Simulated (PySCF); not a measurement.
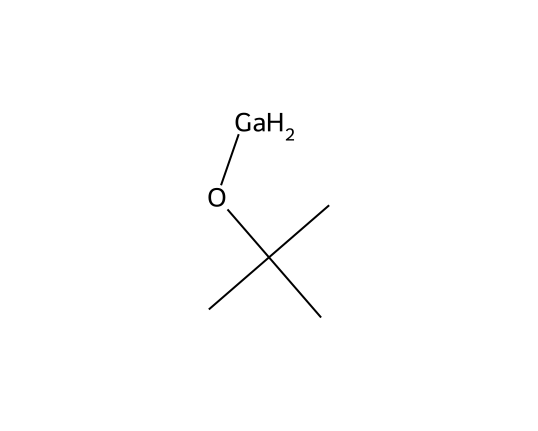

The drawing above gives the connectivity. The geometry was computed by an optimisation with PBE0-D3(BJ)/def2-SVP. No frequency run is at hand to confirm it as a minimum.

What does the molecule look like in three dimensions?

Formula C4H11GaO. SMILES: `CC(C)(C)[O][GaH2]`. Coordination: 4 C tetrahedral; 1 O bent; 1 Ga trigonal planar.

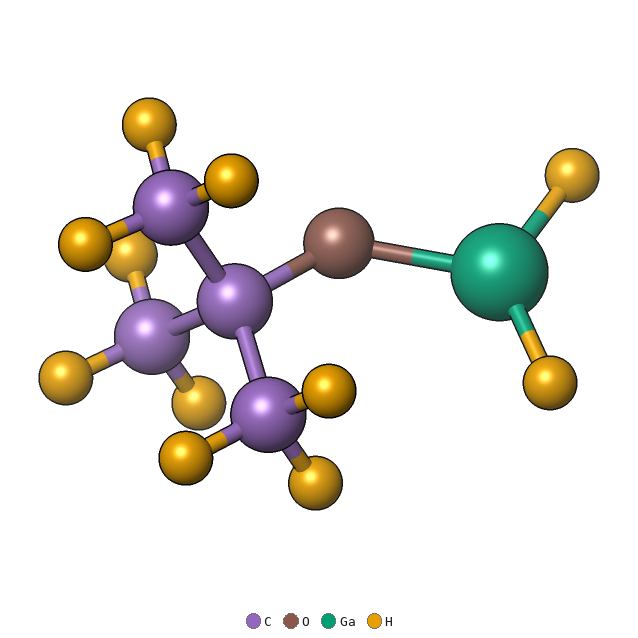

Time and hardware: the PBE0-D3(BJ)/def2-SVP geometry optimisation behind this (17 atoms in its input) took 86 s of wall time on one thread (processor not recorded).
